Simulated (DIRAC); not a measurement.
**CdBr+ at PBE/3-21G**

Aim: the energy change on altering one bond length of CdBr+ at PBE/3-21G, from 2 runs. 

Program for the calculation: DIRAC 26.1 (patched).

12 further runs of the same task are left out: 3 that didn't finish, 9 set aside as unsound or not needed.

### 1 The molecule

The species is CdBr+ (2 atoms), meant as a singlet with charge +1. The shape was relaxed beforehand at HF/X2C-SO.

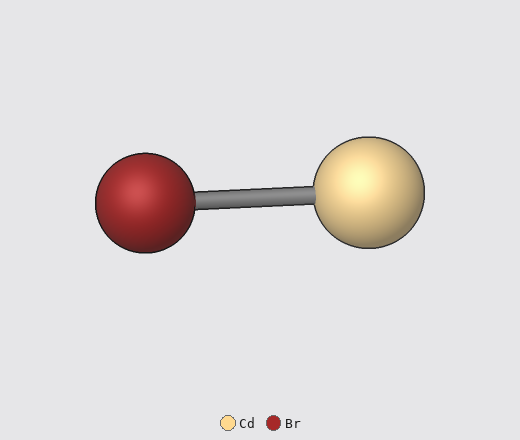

Viewed from a chosen angle; cadmium orange, bromine red.

### 2 The energy at PBE/3-21G

Contents of mol.mol:

```
DIRAC
BrCd

C   2  1           A
       48.    1
Cd        0.00000000      0.00000000      0.00000000
LARGE BASIS 3-21G
       35.    1
Br        0.00000000      0.00000000      2.39430048
LARGE BASIS 3-21G
FINISH
```

Contents of run.inp:

```
**DIRAC
.TITLE
 BrCd none PBE
.WAVE FUNCTION
.PROPERTIES
**HAMILTONIAN
.NONREL
.DFT
PBE
**INTEGRALS
.NUCMOD
 1
**WAVE FUNCTION
.SCF
**PROPERTIES
.DIPOLE
*END OF INPUT
```

On the command line:

```sh
$ pam --inp=run.inp --mol=mol.mol --noarch --mw=163 --aw=368
```

Log:

```text
[...]
   for large components
[...]
 Ordinary (field-free non-relativistic) Hamiltonian integrals not calculated.
[...]
Full group is:  C(oo,v)
Represented as: C2v
[...]
 * Kohn-Sham calculation using the xc functional: PBE
[...]
   Total charge of atoms =  83
[...]
 * Number of fermion irreps: 1
[...]
It.    1    -4336.189010130      0.00D+00  0.00D+00  0.00D+00               0.02633800s   Atom. scrpot
[...]
It.   12    -8002.907557561      0.00D+00  6.88D-07  7.45D-08   DIIS   9    0.13100000s   LL
[...]
* Convergence after   12 iterations.
[...]
                                   TOTAL ENERGY
                                   ------------
   Charge of molecule : 1
   Electronic energy                        :    -8374.2133820135095
   Other contributions to the total energy
   Nuclear repulsion energy                 :      371.3058244527103
[...]
   Total energy                             :    -8002.9075575607994
[...]
  * Closed shell, f = 1.0000
-937.2997656675636  ( 2)   -477.9008546295175  ( 2)   -136.8692397888691  ( 2)   -127.2029828461639  ( 2)    -61.6056940566264  ( 2)
 -55.3029958775036  ( 2)    -25.7993306077271  ( 2)    -21.6832455443131  ( 2)    -15.0599381857113  ( 2)    -15.0585790598210  ( 2)
  -8.5282072085278  ( 2)     -6.3697501542417  ( 2)     -3.9447506942005  ( 2)     -2.6346206234110  ( 2)     -2.5464721498931  ( 2)
  -2.5289284398354  ( 2)     -0.9042166552521  ( 2)     -0.7910817561787  ( 2)     -0.7906605995635  ( 2)     -0.5235757226100  ( 2)
[...]
  * Closed shell, f = 1.0000
-127.2030594017047  ( 2)    -55.2981850546895  ( 2)    -21.6851207528307  ( 2)    -15.0586134947775  ( 2)     -6.3526027211690  ( 2)
  -2.6298928819912  ( 2)     -2.5413139459353  ( 2)     -0.7969875547156  ( 2)     -0.4474966629090  ( 2)
  * Virtual eigenvalues, f = 0.0000
  -0.2484750445010  ( 2)     -0.0558481358476  ( 2)      0.4258520090444  ( 2)      0.9234500002286  ( 2)
[...]
  * Closed shell, f = 1.0000
-127.2030594016185  ( 2)    -55.2981850542203  ( 2)    -21.6851207523638  ( 2)    -15.0586134944804  ( 2)     -6.3526027197476  ( 2)
  -2.6298928811009  ( 2)     -2.5413139449195  ( 2)     -0.7969875540657  ( 2)     -0.4474966618445  ( 2)
  * Virtual eigenvalues, f = 0.0000
  -0.2484750440465  ( 2)     -0.0558481349252  ( 2)      0.4258520101251  ( 2)      0.9234500007106  ( 2)
[...]
* HOMO - LUMO gap:
    E(LUMO) :    -0.40049229 au (symmetry A1 )
  - E(HOMO) :    -0.44749666 au (symmetry B2 )
  ------------------------------------------
    gap     :     0.04700437 au
[...]
* Dipole moment:
          Electronic               Nuclear                  Total
          contribution             contribution             contribution
----------------------------------------------------------------------------
x         0.00000000 Debye         0.00000000 Debye         0.00000000 Debye
y         0.00000000 Debye         0.00000000 Debye         0.00000000 Debye
z       -18.13397660 Debye        11.84121898 Debye        -6.29275761 Debye
----------------------------------------------------------------------------
[...]
```

Run time: 1.7 s. Hardware: 1 thread of Arm Neoverse V1, shared host.

### 3 The distorted shape

Contents of BrCd.mol:

```
INTGRL
BrCd

C   2  1 0         A
       48.    1
Cd       -0.16039600      0.05996800      0.01600200
LARGE BASIS 3-21G
       35.    1
Br       -0.04930300     -0.22525600      2.42989700
LARGE BASIS 3-21G
FINISH
```

Contents of calc.inp:

```
**DIRAC
.WAVE FUNCTION
.PROPERTIES
**HAMILTONIAN
.NONREL
.DFT
PBE
**INTEGRALS
.NUCMOD
 1
**WAVE FUNCTION
.SCF
**PROPERTIES
.DIPOLE
*END OF INPUT
```

On the command line:

```sh
$ pam --inp=calc.inp --mol=BrCd.mol --noarch --mw=163 --aw=368
```

Log:

```text
[...]
   for large components
[...]
 Ordinary (field-free non-relativistic) Hamiltonian integrals not calculated.
[...]
 * Kohn-Sham calculation using the xc functional: PBE
[...]
   Total charge of atoms =  83
[...]
 * Number of fermion irreps: 1
[...]
It.    1    -4341.787192704      0.00D+00  0.00D+00  0.00D+00               0.02668600s   Atom. scrpot
[...]
It.   12    -8002.908854363      2.00D-11  3.24D-06  5.52D-08   DIIS   9    0.35900000s   LL
[...]
* Convergence after   12 iterations.
[...]
                                   TOTAL ENERGY
                                   ------------
   Charge of molecule : 1
   Electronic energy                        :    -8368.2748797439781
   Other contributions to the total energy
   Nuclear repulsion energy                 :      365.3660253807125
[...]
   Total energy                             :    -8002.9088543632652
[...]
  * Closed shell, f = 1.0000
-937.2987737303661  ( 2)   -477.8993039409305  ( 2)   -136.8681287081696  ( 2)   -127.2019679764936  ( 4)   -127.2018781603908  ( 2)
 -61.6039075540455  ( 2)    -55.3013060531474  ( 2)    -55.2964056186996  ( 4)    -25.7981727137677  ( 2)    -21.6839739736123  ( 4)
 -21.6820803987422  ( 2)    -15.0587899583407  ( 4)    -15.0574623344357  ( 4)    -15.0573983983625  ( 2)     -8.5261421031203  ( 2)
  -6.3678165050770  ( 2)     -6.3504877434079  ( 4)     -3.9434671878817  ( 2)     -2.6327465276702  ( 2)     -2.6288491458390  ( 4)
[...]
* HOMO - LUMO gap:
    E(LUMO) :    -0.40180927 au (symmetry A  )
  - E(HOMO) :    -0.44469260 au (symmetry A  )
  ------------------------------------------
    gap     :     0.04288332 au
[...]
* Dipole moment:
          Electronic               Nuclear                  Total
          contribution             contribution             contribution
----------------------------------------------------------------------------
x        44.42574695 Debye       -45.26834558 Debye        -0.84259863 Debye
y        24.51582530 Debye       -24.04242198 Debye         0.47340332 Debye
z      -413.67641033 Debye       412.18456758 Debye        -1.49184276 Debye
----------------------------------------------------------------------------
[...]
```

Wall time 4.5 s (1 thread of Arm Neoverse V1, shared host).

### 4 Summary of results

Level: PBE/3-21G.

```
                                                           quantity           value
                                          first shape: total energy  -8002.90756 Eh
                                           first shape: HOMO energy       -12.18 eV
                                           first shape: LUMO energy       -10.90 eV
                                         first shape: HOMO–LUMO gap         1.28 eV
                                      distorted shape: total energy  -8002.90885 Eh
                                       distorted shape: HOMO energy       -12.10 eV
                                       distorted shape: LUMO energy       -10.93 eV
                                     distorted shape: HOMO–LUMO gap         1.17 eV
energy change with the Cd1–Br2 bond stretched from 2.394 to 2.433 Å       -0.035 eV
```

In words: With the Cd1–Br2 bond stretched from 2.394 to 2.433 Å the energy falls by 0.04 eV (0.8 kcal/mol). The first shape isn't relaxed at this level, so the change isn't measured from a minimum. Relativity is left out (first shape) although the molecule holds a heavy atom. Relativity is left out (distorted shape) although the molecule holds a heavy atom.
